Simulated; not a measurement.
GeSiH5O2Cl2F: several calculations on one system

## 1. Relaxation

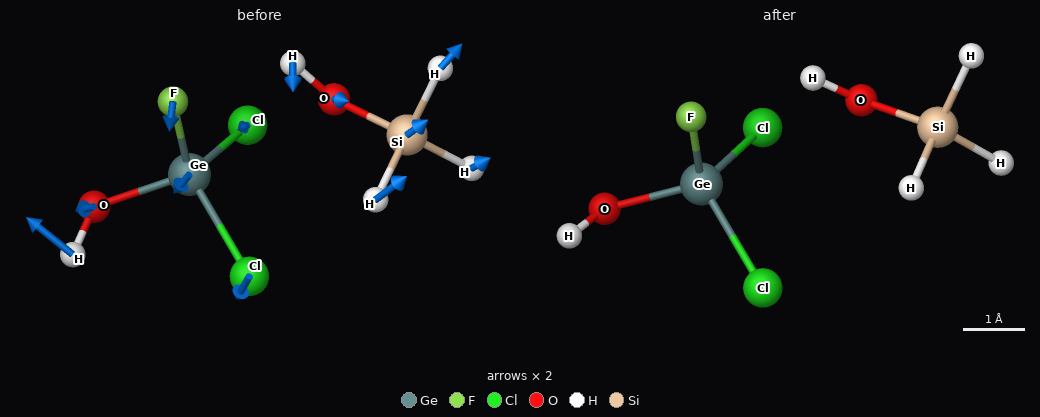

The structure of GeSiH₅O₂Cl₂F before (left) and after (right) a relaxation, at one scale. The blue arrows give the displacements, magnified 2 times.

The picture is a ball-and-stick view, seen at a tilt.

The run was meant to prepare an end point of a later path (reaction) calculation, from a guessed geometry; whether the relaxed structure still is that end point isn't judged here.

The calculation used RHF/def2-SVP. (no spin polarisation; force threshold 0.03 eV/Å; at most 50 steps)

> Summarise the run.

After 12 accepted moves (13 points after the start) the energy has fallen by 0.077 eV. Largest force component: 1.1 eV/Å at the start, 0.029 eV/Å at the end. The line search rejected the trial step at point 9 of the run, counted from 0. The atom that moves furthest after the best rigid fit is an H atom (0.49 Å). Largest moves by element: H 0.49 Å, Cl 0.36 Å, Ge 0.27 Å, F 0.25 Å, O 0.25 Å, Si 0.25 Å. Some distances before and after: H–O 0.969 → 0.946 Å, F–Ge 1.696 → 1.712 Å, O–Si 1.660 → 1.651 Å, Cl–Ge 2.126 → 2.120 Å. Among the angles between lasting bonds that change: O–Ge–Cl 107.4° → 111.0°, F–Ge–Cl 110.0° → 107.0°. Among other motions, groups turn about Ge–O by about 35°. The run took 63 s on 4 threads of Arm Neoverse N1, on a shared host, peak memory 0.52 GiB.

Limits of the set-up: Hartree-Fock leaves out electron correlation.

## 2. Relaxation

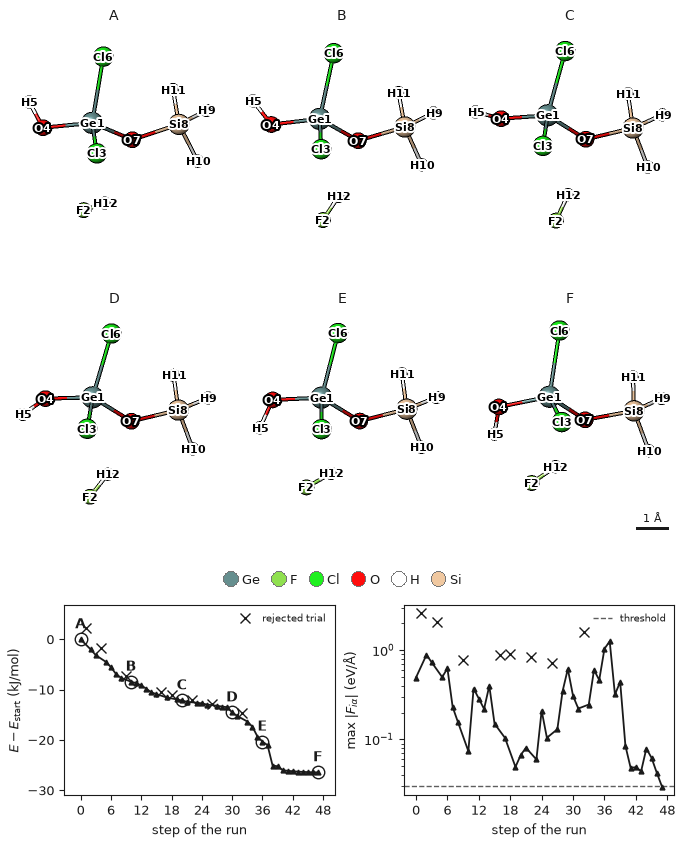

Frames of a relaxation of GeSiH$_{5}$O$_{2}$Cl$_{2}$F, marked on the history of the run. Style: ball-and-stick. Shown at a tilt.

The run was meant to prepare an end point of a later path (reaction) calculation, from a guessed geometry; whether the relaxed structure still is that end point isn't judged here.

Theory: RHF/def2-SVP.

The input:
```yaml
crystal:
  periodic: [false, false, false]
  atoms:
    - { symbol: Ge, position_ang: [0.10976, -0.391, -0.465001] }
    - { symbol: F, position_ang: [0.975066, 0.506888, 2.136411] }
    - { symbol: Cl, position_ang: [2.005701, 0.427406, -0.925372] }
    - { symbol: O, position_ang: [-1.03643, 0.791132, 0.049246] }
    - { symbol: H, position_ang: [-1.833313, 0.837989, -0.462839] }
    - { symbol: Cl, position_ang: [-0.667155, -1.293667, -2.25998] }
    - { symbol: O, position_ang: [0.261313, -1.697333, 0.691271] }
    - { symbol: Si, position_ang: [0.273392, -3.358882, 0.76405] }
    - { symbol: H, position_ang: [1.200642, -3.905703, -0.246963] }
    - { symbol: H, position_ang: [0.728412, -3.726264, 2.119506] }
    - { symbol: H, position_ang: [-1.086466, -3.885956, 0.532101] }
    - { symbol: H, position_ang: [0.771779, -0.350508, 2.362972] }
basis:
  gaussian: { orbitals: def2-SVP }
hamiltonian:
  xc: hf
relax:
  f_tol: 0.03
  max_steps: 50
```

Launched with:
```bash
dft run input.yaml --threads 4 --pin off --max-ram 5120MiB --backend cpu --events-out ev --progress --plain --runs-dir out
```

**What happens along the run?**

The largest move after the best rigid fit is that of H5, 1.59 Å. By element the largest moves are H 1.59 Å, F 0.92 Å, Cl 0.56 Å, O 0.33 Å, Ge 0.31 Å, Si 0.15 Å. Some distances before and after: Ge1–Cl6 2.154 → 2.124 Å, O7–Si8 1.663 → 1.676 Å, Ge1–Cl3 2.116 → 2.127 Å, Ge1–O4 1.725 → 1.719 Å. Among the angles between lasting bonds that change: Cl3–Ge1–O7 110.8° → 107.6°, Cl6–Ge1–O7 105.6° → 108.8°, O4–Ge1–O7 111.8° → 109.0°. Among other motions, groups turn about Ge1–O4 by about 150°. Over 39 accepted moves (47 points after the start) the energy falls by 26.4 kJ/mol. Largest force component: 0.49 eV/Å at the start, 0.029 eV/Å at the end. The line search rejected the trial steps at points 1, 4, 9, 16, 18, 22, 26, 32 of the run, counted from 0. The run took 3.5 min on 4 threads of Arm Neoverse N1, on a shared host, peak memory 0.52 GiB. From step 0 to 10: F2 moves most (0.62 Å), energy −8.41 kJ/mol. From step 10 to 20: H5 moves most (0.50 Å), energy −3.71 kJ/mol. From step 20 to 30: H5 moves most (0.62 Å), energy −2.39 kJ/mol. From step 30 to 36: H5 moves most (0.58 Å), energy −5.79 kJ/mol. From step 36 to 47: Cl3 moves most (0.46 Å), energy −6.10 kJ/mol.

```tsv
step	E − E(0), kJ/mol	largest force component, eV/Å	note
0	0.00	0.4943	
1	2.28	2.5820	rejected
2	-2.01	0.8876	
3	-3.15	0.7303	
4	-1.76	2.0719	rejected
5	-4.47	0.4993	
6	-5.52	0.6251	
7	-6.88	0.2309	
8	-7.64	0.1571	
9	-7.22	0.7715	rejected
10	-8.41	0.0739	
12	-9.15	0.2868	
14	-10.54	0.3991	
16	-10.45	0.8931	rejected
18	-11.01	0.9021	rejected
20	-12.13	0.0668	
22	-12.09	0.8331	rejected
24	-12.71	0.2107	
26	-12.92	0.7106	rejected
28	-13.35	0.3472	
29	-13.46	0.6163	
31	-15.21	0.2219	
33	-16.31	0.2461	
35	-19.29	0.4634	
37	-21.01	1.2575	
39	-25.19	0.4417	
41	-26.11	0.0480	
43	-26.27	0.0440	
45	-26.35	0.0622	
47	-26.40	0.0295
```

Limits of the set-up: the start holds two separate molecules, 2.2 Å apart at their closest, whose relative position is a soft coordinate and is computed without a dispersion correction; Hartree-Fock leaves out electron correlation.

## 3. Path

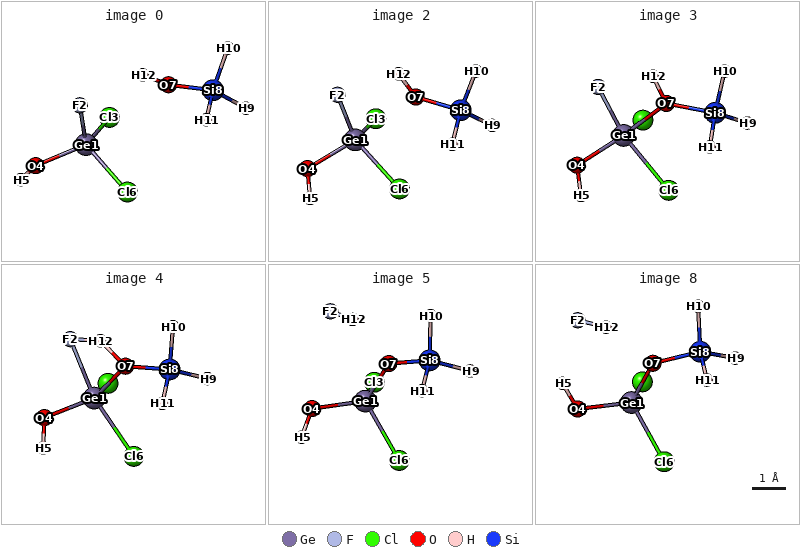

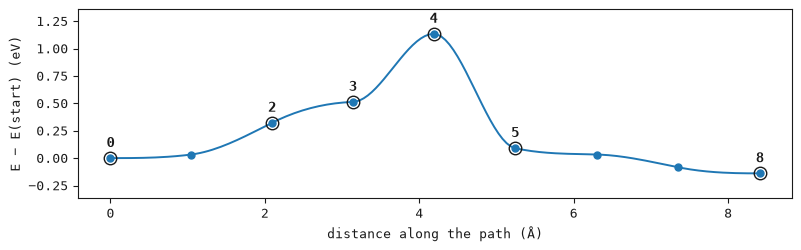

NEB run on GeSiH5O2Cl2F, made up at the start of GeHOCl$_{2}$F and SiH$_{4}$O. Images are numbered from 0 (start) to 8 (end). The picture is a ball-and-stick view, seen from a free direction.

These are results of RHF/def2-SVP, not measurements. Run with 7 movable images; climbing image; force threshold 0.05 eV/Å; iteration limit 60; starting path through a guess of the saddle point.

Describe the mechanism and the energy profile.

Breaking: Ge1–F2 (1.71 → 1.99 at the top → 3.28 Å), O7–H12 (0.95 → 1.14 at the top → 1.86 Å). Forming: F2–H12 (2.20 → 1.19 at the top → 0.91 Å), Ge1–O7 (3.37 → 1.86 at the top → 1.75 Å). Forward barrier 1.13 eV, backward barrier 1.27 eV, with image 4 at the top; the reaction energy is −0.14 eV. The band is converged. At the top, the vibrational analysis gives one imaginary mode (1270i cm⁻¹), as a transition state must have.

Limits of the set-up: the start holds two separate molecules, 2.2 Å apart at their closest, whose relative position is a soft coordinate and is computed without a dispersion correction; Hartree-Fock leaves out electron correlation.

The run took 13 min on 4 threads of Arm Neoverse N1, with other jobs on the host, peak memory 0.54 GiB.
